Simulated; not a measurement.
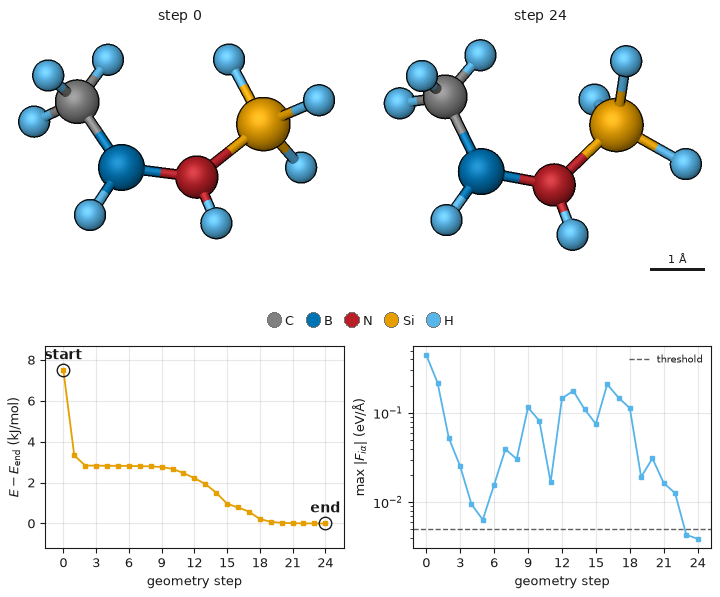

First and last geometry of a relaxation of CH8BNSi, with the history of the run. Style: ball-and-stick. Shown at a tilt.

The start comes from PBE-D4/def2-SVP.

Method: RKS PBE0-D4/def2-TZVP.

Input
```yaml
crystal:
  periodic: [false, false, false]
  atoms:
    - {symbol: C, position_ang: [-0.826880, 1.554596, -0.080436]}
    - {symbol: B, position_ang: [0.222677, 0.817462, 0.835080]}
    - {symbol: N, position_ang: [0.714510, -0.498472, 0.619927]}
    - {symbol: Si, position_ang: [0.369971, -1.701641, -0.634148]}
    - {symbol: H, position_ang: [-1.705772, 1.849069, 0.534563]}
    - {symbol: H, position_ang: [-1.195786, 0.993810, -0.961388]}
    - {symbol: H, position_ang: [-0.394166, 2.514949, -0.437095]}
    - {symbol: H, position_ang: [0.668077, 1.399937, 1.816405]}
    - {symbol: H, position_ang: [1.396058, -0.812299, 1.320079]}
    - {symbol: H, position_ang: [-0.664251, -1.165017, -1.574497]}
    - {symbol: H, position_ang: [-0.130767, -2.974401, -0.004403]}
    - {symbol: H, position_ang: [1.623428, -2.033092, -1.399986]}
basis:
  gaussian: {orbitals: def2-TZVP}
hamiltonian: {xc: pbe0, dispersion: d4}
relax: {f_tol: 0.005, max_steps: 150}
```

Command:
```bash
dft run in.yaml --threads 2 --pin off --events-out ev --progress --plain --max-ram 4352MiB
```

**Read the history and describe the run.**

It converged. After 24 geometry steps the energy has fallen by 7.49 kJ/mol. The largest force component goes from 0.45 to 0.0039 eV/Å. The atom that moves furthest after the best rigid fit is H12 (1.24 Å). By element the largest moves are H 1.24 Å, C 0.28 Å, N 0.25 Å, Si 0.15 Å, B 0.10 Å. Among the contacts that change: N3–Si4 1.772 → 1.744 Å, B2–H8 1.225 → 1.203 Å, Si4–H11 1.506 → 1.486 Å, N3–H9 1.026 → 1.009 Å. Among the angles between lasting bonds that change: B2–N3–Si4 132.0° → 127.3°, N3–Si4–H11 110.0° → 107.1°, C1–B2–N3 125.1° → 122.4°. Among other motions, groups turn about N3–Si4 by about 60°.

Time and hardware: the PBE0-D4/def2-TZVP relaxation behind this (12 atoms in its input) took 87 s on 2 threads of Arm Neoverse V2. The host was shared, so the time is rough. The program was a development build.
